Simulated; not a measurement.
# Converging the field response of a BaS (001) film, part 3 of 3

Which settings does the induced dipole of a BaS (001) film need, and which can be cut?

Plane-wave DFT, PBE, built-in PAW (the session's first sound run).

So far, equivalent conductor thickness p/(ε₀AE) (Å): step 2 (single point, setting first choice, PBE) 13.2; step 16 (run, box 30.8 Å (run 5), PBE) 13.3; step 17 (single point, box 30.8 Å (run 7), PBE) 13.2; step 18 (single point, box 30.8 Å (run 8), PBE) 13.2; step 19 (LDA) 13.3.

## Step 20: Single point, box 30.8 Å (run 10)

This step: plane-wave DFT, r2SCAN, built-in PAW.

input.yaml reads:

```yaml
crystal:
  lattice:
    - [4.51841233, 0.0, 0.0]
    - [0.0, 4.51841233, 0.0]
    - [0.0, 0.0, 30.78]
  atoms:
    - { symbol: Ba, position: [0.5, 0.5, 0.2923976608] }
    - { symbol: S, position: [0.0, 0.0, 0.2923976608] }
    - { symbol: Ba, position: [0.0, 0.0, 0.3961988304] }
    - { symbol: S, position: [0.5, 0.5, 0.3961988304] }
    - { symbol: Ba, position: [0.5, 0.5, 0.5] }
    - { symbol: S, position: [0.0, 0.0, 0.5] }
    - { symbol: Ba, position: [0.0, 0.0, 0.6038011696] }
    - { symbol: S, position: [0.5, 0.5, 0.6038011696] }
    - { symbol: Ba, position: [0.5, 0.5, 0.7076023392] }
    - { symbol: S, position: [0.0, 0.0, 0.7076023392] }
kpoints:
  mp_grid: { grid: [6, 6, 1] }
hamiltonian:
  xc: r2scan
scf:
  occupations: { method: fixed }
  convergence: { dr2_threshold: 1.0e-10 }
efield:
  axis: 3
  dipole_correction: true
  ramp_position: 0.97
  ramp_width: 0.06
  amplitude: 0.1
output:
  write_potential: true
  write_density: true
  volumetric_format: npy
```

Run with:

```sh
> dft run input.yaml --threads 4 --pin off --max-ram 6144MiB --backend cpu --events-out ev --progress --plain --runs-dir out
```

Numbers of over 12 decimals in the logs are rounded to 6 here.

The program printed:

```text
[...]
Crystal: 10 atoms, lattice volume = 628.406 Å³
Basis set: ecut = 500 eV, 15965 PW (Γ), exchange–correlation on 144×144×900 points (64 copies of the dense FFT grid, shifted against one another)
Bands: 50, of which v1, the nominal top of the filled ones, is band 40 counted from 1 (39 counted from 0)
Symmetry: 8 space group operations
k-points: 10 of 36
[...]
k-point 0: bands = [... 36 lower, 0.7259, 0.7259, 0.9980, 0.9980, 3.3223, 3.6086, 3.9871, 4.1800, ... 6 higher]
  k-point 1: bands = [... 36 lower, 0.4549, 0.5368, 0.6323, 0.7294, 3.8735, 4.1394, 4.3826, 4.4879, ... 6 higher]
  k-point 2: bands = [... 36 lower, 0.1296, 0.2421, 0.2825, 0.5244, 4.8898, 5.2167, 5.2254, 5.4198, ... 6 higher]
  k-point 9: bands = [... 36 lower, 0.5170, 0.7520, 0.7520, 0.7998, 3.5073, 3.5073, 4.2147, 4.2147, ... 6 higher]
[key lines of the parts left out:]
SCF converged after 11 iterations
Free energy (F): -34374.718853 eV
Fermi energy:    0.998007 eV
Dipole field:    D = 0.042054 V/Å  (p = 0.146045 e·Å, saw-weighted, corrected)
```

Wall time 15 s (4 threads of Intel Xeon Platinum 8559C (Emerald Rapids), shared host); peak memory 2.2 GiB; 57 s of CPU time.

The dipole corresponds to a conductor 12.944 Å thick, -2.27 % from the first choice, at 1.9 times its CPU time.

## Step 21: Single point, box 30.8 Å (run 11)

This step: plane-wave DFT, PBE, norm-conserving.

input.yaml: that of step 20 with these lines changed.

```diff
@@ -19,3 +19,4 @@
 hamiltonian:
-  xc: r2scan
+  xc: pbe
+  pseudopotentials: { kind: nc }
 scf:
```

The program printed:

```text
[...]
Crystal: 10 atoms, lattice volume = 628.406 Å³
Basis set: ecut = 770 eV, 30495 PW (Γ)
Bands: 50, of which v1, the nominal top of the filled ones, is band 40 counted from 1 (39 counted from 0)
Symmetry: 8 space group operations
k-points: 10 of 36
[...]
k-point 0: bands = [... 36 lower, 0.9698, 0.9698, 1.2189, 1.2189, 3.2132, 3.4806, 3.8367, 3.8810, ... 6 higher]
  k-point 1: bands = [... 36 lower, 0.6962, 0.7473, 0.8604, 0.9476, 3.7511, 3.9964, 4.0944, 4.3221, ... 6 higher]
  k-point 2: bands = [... 36 lower, 0.3643, 0.4849, 0.5032, 0.7529, 4.5903, 4.9934, 5.0480, 5.1790, ... 6 higher]
  k-point 9: bands = [... 36 lower, 0.7571, 0.9740, 0.9740, 1.0332, 3.3915, 3.3915, 4.0633, 4.0633, ... 6 higher]
[key lines of the parts left out:]
SCF converged after 13 iterations
Free energy (F): -5325.264952 eV
Fermi energy:    1.218862 eV
Dipole field:    D = 0.043028 V/Å  (p = 0.149429 e·Å, saw-weighted, corrected)
```

Wall time 19 s (4 threads); peak memory 2.2 GiB.

The dipole corresponds to a conductor 13.244 Å thick, -0.00 % from the first choice, at 2.4 times its CPU time.

## Step 22: Run, box 30.8 Å (run 6)

This step: plane-wave DFT, PBE, JTH PAW.

input.yaml: that of step 21 with these lines changed.

```diff
@@ -20,3 +20,3 @@
   xc: pbe
-  pseudopotentials: { kind: nc }
+  pseudopotentials: { kind: paw, source: jth }
 scf:
```

The program printed:

```text
[...]
k-point 0: bands = [... 36 lower, 1.0519, 1.0519, 1.2958, 1.2958, 3.2133, 3.4874, 3.8504, 3.9108, ... 6 higher]
  k-point 1: bands = [... 36 lower, 0.7597, 0.7978, 0.9131, 1.0065, 3.7749, 4.0267, 4.1239, 4.3601, ... 6 higher]
  k-point 2: bands = [... 36 lower, 0.3881, 0.5214, 0.5398, 0.7898, 4.6178, 5.0316, 5.1109, 5.2381, ... 6 higher]
  k-point 9: bands = [... 36 lower, 0.8006, 1.0147, 1.0147, 1.0875, 3.3960, 3.3960, 4.0862, 4.0862, ... 6 higher]
[key lines of the parts left out:]
SCF converged after 13 iterations
Free energy (F): -34202.098154 eV
Fermi energy:    1.295822 eV
Dipole field:    D = 0.043221 V/Å  (p = 0.150096 e·Å, saw-weighted, corrected)
```

Elapsed: 17 s, on 4 threads; peak memory 2.3 GiB.

The dipole corresponds to a conductor 13.303 Å thick, +0.44 % from the first choice, at 2.1 times its CPU time.

## Step 23: The series together

Times are for 4 threads of Intel Xeon Platinum 8559C (Emerald Rapids), shared host. Results by setting:

```tsv
no.	setting	equivalent conductor thickness p/(ε₀AE) (Å)	time	memory (GiB)
1	first choice	13.24	9.3 s	1.2
2	cutoff 250 eV	13.24	3 s	0.75
3	cutoff 330 eV	13.24	4.8 s	0.92
4	cutoff 600 eV	13.25	12 s	1.7
5	mesh 1x1	14.79	0.98 s	0.58
6	mesh 2x2	13.44	1.8 s	0.95
7	mesh 3x3	13.26	2.7 s	0.84
8	mesh 12x12	13.24	21 s	1.7
9	vacuum 10 Å	13.20	5.4 s	0.96
10	vacuum 14 Å	13.24	6.2 s	1.1
11	vacuum 26 Å	13.25	9.2 s	1.4
12	field 0.005 V/Å	13.25	7 s	1.2
13	field 0.03 V/Å	13.24	7.3 s	1.2
14	field 0.3 V/Å	13.26	7.7 s	1.2
15	SCF threshold 1e-04 eV	13.26	6.7 s	1.2
16	SCF threshold 1e-06 eV	13.25	6.5 s	1.2
17	SCF threshold 1e-08 eV	13.24	6.9 s	1.2
18	LDA, built-in PAW (420 eV)	13.34	6.8 s	1.1
19	r2SCAN, built-in PAW (500 eV)	12.94	15 s	2.2
20	PBE, norm-conserving (770 eV)	13.24	19 s	2.2
21	PBE, JTH PAW (780 eV)	13.30	17 s	2.3
```

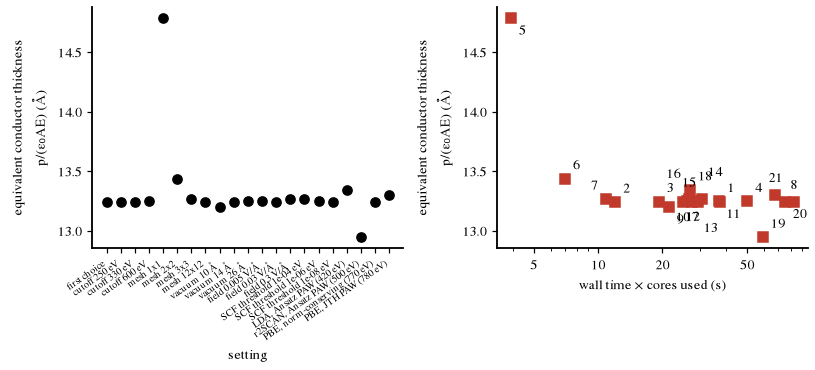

The series as plots; the last panel sets the first result against cost, with the runs numbered as in the table.

## Step 24: Summary of results

- equivalent conductor thickness, first choice: 13.24 Å
- equivalent conductor thickness, cutoff 600 eV: 13.25 Å
- equivalent conductor thickness, mesh 1x1: 14.79 Å
- equivalent conductor thickness, mesh 2x2: 13.44 Å
- equivalent conductor thickness, vacuum 26 Å: 13.25 Å
- equivalent conductor thickness, LDA, built-in PAW (420 eV): 13.34 Å
- equivalent conductor thickness, r2SCAN, built-in PAW (500 eV): 12.94 Å

The first choice gives 13.24 Å. Numerical settings off by more than 1 % against it: mesh 1x1 (+11.6 %) and mesh 2x2 (+1.4 %). The cheapest single change that stays within 0.5 % is mesh 3x3, at 32 % of the CPU time. Functionals and files move it by +0.7 % (LDA, built-in PAW (420 eV)), -2.3 % (r2SCAN, built-in PAW (500 eV)), under 0.1 % (PBE, norm-conserving (770 eV)) and +0.4 % (PBE, JTH PAW (780 eV)). The film is symmetric and its atoms are held, so the dipole is the electronic response to the field alone. Times of a few seconds on a shared host rank the settings only roughly. In 1 run of the series (vacuum 10 Å) the program warns that electrons reach the sawtooth's ramp, which makes dipole and work function less sure.

[Logs are printed without paths, hosts, clocks, repeated set-up lines and the standing remarks that a program may print on its own settings, such as how far it seeks lower states.]

[Hosts, paths, dates, database ids (printed as entryN), source tags and the programs' standing remarks are cut or masked in the printed files.]

[Maps of the electrostatic potential energy from the program leave out the sawtooth potential of an applied field or a dipole correction, so their vacuum need not be flat; planar profiles and work functions include it.]
